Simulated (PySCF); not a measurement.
C7H7NO: excited-state calculation

C7H7NO, computed with TDDFT PBE0/def2-SVPD, vertical, gas phase, core orbitals frozen in the response (PySCF 2.14.0).

The geometry comes from this level: GFN2-xTB.

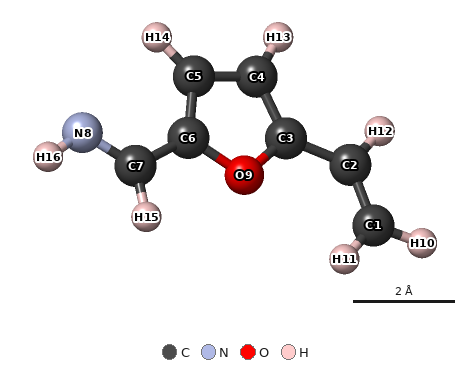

Fig. 1: The input geometry (ball-and-stick view, seen at a tilt; atoms are numbered from 1 in the order of the input). Bond lengths as drawn: C–C 1.33 to 1.44 Å, C–H 1.07 to 1.10 Å, C–N 1.27 Å, C–O 1.35 Å and H–N 1.02 Å.

Input file:
```
{"job": {"kind": "uv", "xc": "PBE0", "basis": "def2-SVPD", "nstates": 6, "ntriplets": 2}, "charge": 0, "multiplicity": 1}
C     -2.851546     0.731223    -0.930707
C     -2.310430    -0.346112    -0.367798
C     -0.914573    -0.475701    -0.038438
C     -0.240631    -1.532590     0.542543
C      1.101004    -1.143127     0.642592
C      1.173266     0.130178     0.117097
C      2.283151     1.028214    -0.042683
N      3.445253     0.695388     0.330352
O     -0.053377     0.527895    -0.293883
H     -3.901328     0.782144    -1.158690
H     -2.255013     1.592504    -1.178568
H     -2.912101    -1.209490    -0.120066
H     -0.670747    -2.463696     0.852070
H      1.925489    -1.696682     1.040524
H      2.012475     1.988593    -0.503090
H      4.161508     1.400201     0.174479
```

The first line tells a small driver script what to run in PySCF; the rest is the geometry in Å.

Run on 1 CPU thread, shared host.

Launch command:
```bash
OMP_NUM_THREADS=1 python <driver script> task.json out
```

Output:
```
coarse grid: 14096 points
cycle   1  E = -400.0163475064  dE =  1.646e+00  |g| = 5.343e-01  |ddm| = 1.150e+01
cycle   2  E = -399.9471112669  dE =  6.924e-02  |g| = 7.869e-01  |ddm| = 3.411e+00
cycle   3  E = -400.0788866354  dE = -1.318e-01  |g| = 1.415e-01  |ddm| = 2.344e+00
cycle   4  E = -400.0835053351  dE = -4.619e-03  |g| = 4.626e-02  |ddm| = 4.135e-01
cycle   5  E = -400.0839471567  dE = -4.418e-04  |g| = 1.700e-02  |ddm| = 1.450e-01
cycle   6  E = -400.0840055643  dE = -5.841e-05  |g| = 3.865e-03  |ddm| = 4.197e-02
cycle   7  E = -400.0840080752  dE = -2.511e-06  |g| = 1.848e-03  |ddm| = 1.200e-02
final grid: 138264 points
cycle   8  E = -400.1439935333  dE = -2.246e-05  |g| = 1.239e-02  |ddm| = 2.350e-01
cycle   9  E = -400.1439289784  dE =  6.455e-05  |g| = 2.172e-02  |ddm| = 5.869e-02
cycle  10  E = -400.1440248279  dE = -9.585e-05  |g| = 2.305e-03  |ddm| = 3.791e-02
cycle  11  E = -400.1440262393  dE = -1.411e-06  |g| = 3.685e-04  |ddm| = 7.187e-03
cycle  12  E = -400.1440262653  dE = -2.601e-08  |g| = 1.437e-04  |ddm| = 1.088e-03
cycle  13  E = -400.1440262695  dE = -4.204e-09  |g| = 4.853e-05  |ddm| = 4.446e-04
cycle  14  E = -400.1440262699  dE = -4.679e-10  |g| = 1.770e-05  |ddm| = 1.515e-04
```

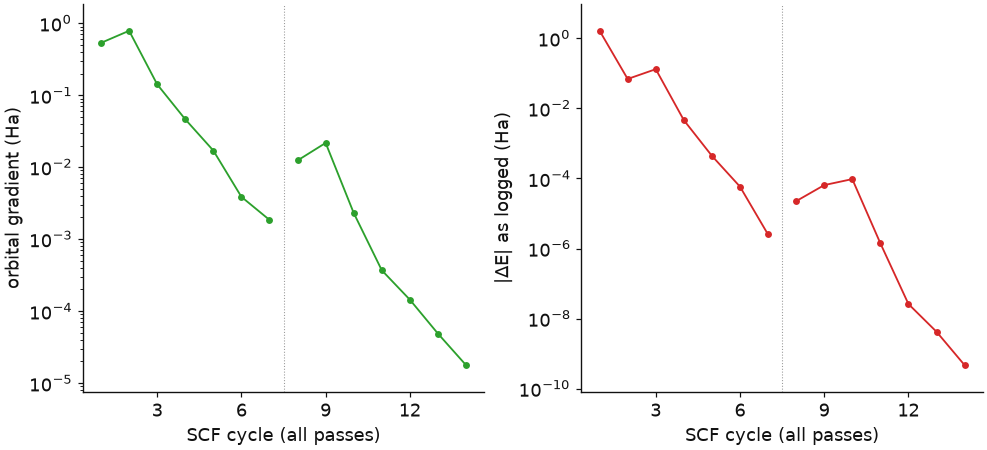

Fig. 2: Convergence of the self-consistent field: orbital gradient and size of the energy change against the SCF cycle. The dotted line marks the change from a coarse to the final integration grid. The first 7 cycles use a coarse grid, the final grid takes over at cycle 8, and the field converges after 14 cycles in all.

```
converged SCF energy = -400.1440262699

Static polarisability (au): isotropic 106.890, principal 54.332 97.927 168.412

Singlet excitations
state   eV       nm        f      main configurations
  1   4.1542    298.5   0.57818   H->L 0.98
  2   4.3986    281.9   0.00083   H-1->L 0.92
  3   5.1456    241.0   0.05776   H->L+1 0.73, H-2->L 0.25
  4   5.9775    207.4   0.21390   H-2->L 0.64, H->L+1 0.21, H-3->L 0.10
  5   6.0090    206.3   0.00352   H->L+2 0.97
  6   6.2907    197.1   0.00039   H->L+3 0.91

Triplet excitations (Tamm-Dancoff, eV): 2.3868 3.7373
```

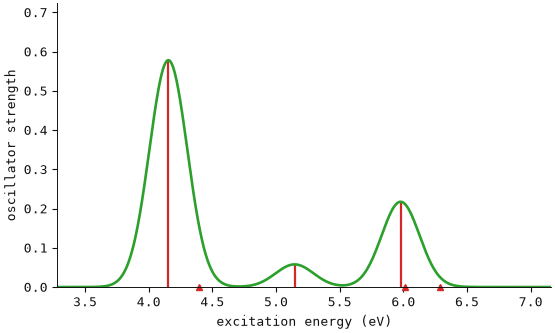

Fig. 3: Computed excitations as sticks (degenerate states added up, dark ones marked on the axis), with a Gaussian envelope of 0.35 eV full width at half maximum, scaled to the tallest. Of the 6 states the lowest lies at 4.15 eV (f = 0.578); the strongest line is at 4.15 eV, or 298 nm (f = 0.578).

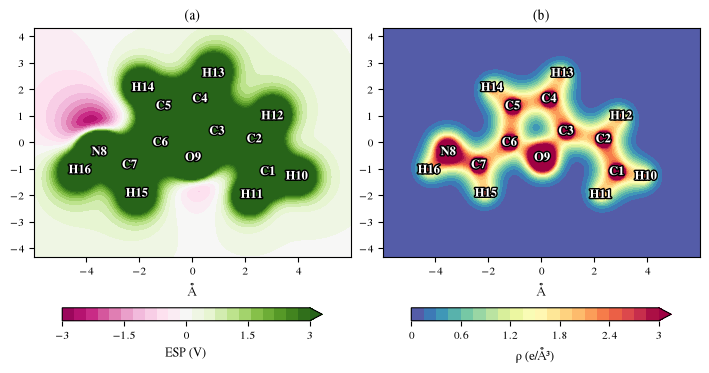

Fig. 4: (a) molecular electrostatic potential; (b) total electron density on the molecular plane. The section cuts through C, N, O and H sites. C–N (1.27 Å): ρ at the midpoint is about 2.8 e/Å³. C–C (1.33 Å): ρ at the midpoint is about 2.3 e/Å³. N–H (1.02 Å): ρ at the midpoint is about 2.8 e/Å³, with its minimum of 2.3 e/Å³ about 0.8 Å from N. C–C (1.38 Å): ρ at the midpoint is about 2.1 e/Å³.

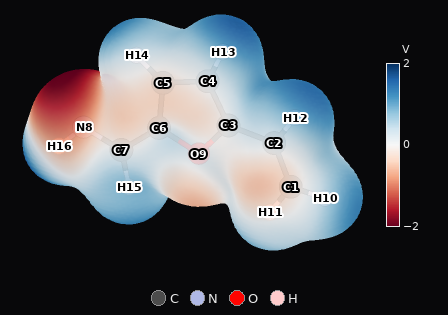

Fig. 5: The electrostatic potential painted on the density surface at 0.004 e/bohr³, seen at a tilt; the colour scale runs from red (negative) to blue (positive).

Results in brief:

- outcome: converged
- total energy: −400.144026 hartree
- HOMO: −6.21 eV
- LUMO: −1.75 eV
- dipole moment: 1.42 D
- mean polarisability: 106.89 a.u.
- lowest singlet excitation: 4.15 eV
- wall time: 50 s
- peak memory: 1 GiB

Hardware: one thread of Arm Neoverse V1. The machine was shared with other jobs.
